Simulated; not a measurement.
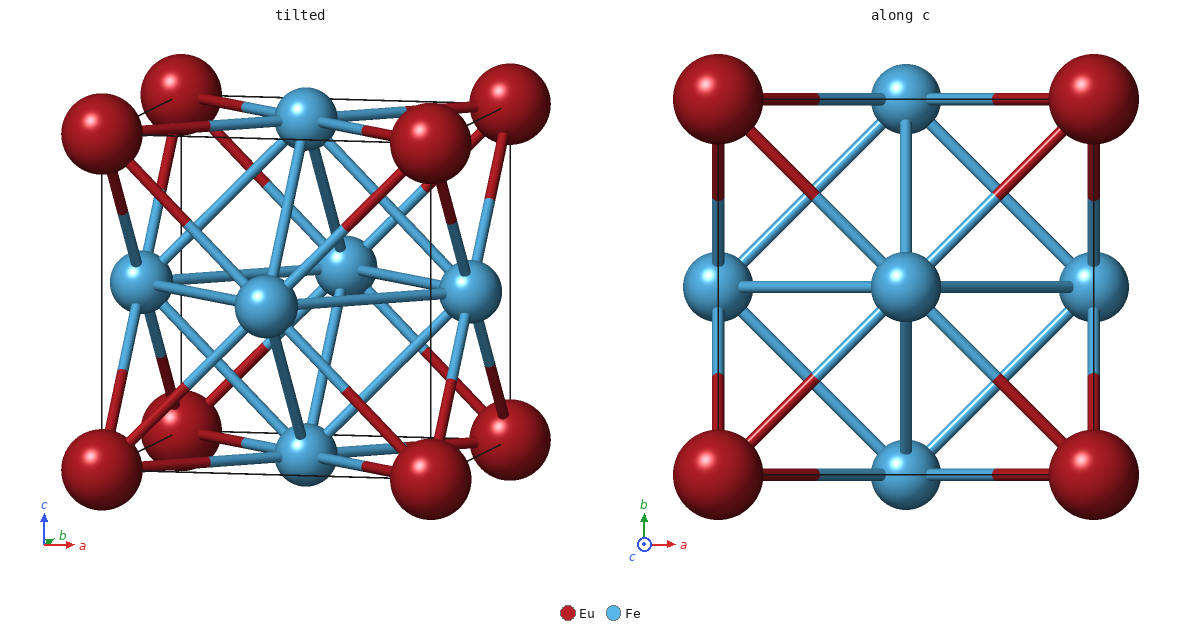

An orthographic ball-and-stick view of the structure, slightly off an axis and along the c axis. The conventional unit cell is drawn as a box.

EuFe3, Cu₃Au (L1₂) type, space group Pm-3m (No. 221), a = 3.963 Å, b = 3.963 Å, c = 3.963 Å, α = 90.00°, β = 90.00°, γ = 90.00°. The structure comes from a structure type filled with these elements by a generator (whether the compound takes this form wasn't checked). Earlier steps of the study, as a rule a relaxation of our own, may have changed the cell and positions, so they can lie some per cent off the listed ones. A calculation with the program used it as input.

This one geometry was computed with an electronic-structure code (DFT, plane waves, PAW) at four levels of theory: PBE, r2SCAN, LDA and PBEsol.

Which level gives the highest pressure at this volume, and what does that say about its equilibrium volume?

Answer. Highest: r2SCAN (2.6 GPa), which points to the largest equilibrium volume. Lowest, with the smallest volume: LDA (-11.9 GPa). Levels within 0.5 GPa of each other can't be told apart.

How does the band gap change with the level of theory?

Answer. All levels give a metal.

Collect the results in a table.

Answer.
| level | cutoff (eV) | k-mesh of the run's cell | gap (eV) | pressure (GPa) | absolute moment (μB/atom) |
| --- | --- | --- | --- | --- | --- |
| PBE | 420 | 8×8×8 | metal | 0.0 | 3.61 |
| r2SCAN | 500 | 8×8×8 | metal | 2.6 | 3.98 |
| LDA | 420 | 8×8×8 | metal | -11.9 | 3.50 |
| PBEsol | 420 | 8×8×8 | metal | -6.4 | 3.59 |

Gaps are taken on the k-mesh, the band path or extra points of each run.

Wall time of the runs with 4 atoms in the input: PBEsol single point, 11 s; LDA single point, 12 s; PBE single point, 15 s; r2SCAN single point, 46 s. They ran on 2 threads of Arm Neoverse V2. Launch command: `dft run input.yaml --threads 2 --pin off --max-ram 2662MiB --backend cpu --events-out ev --progress --plain --runs-dir out`. Each time covers all that its run computed. The hosts were shared, and the program was a development build.
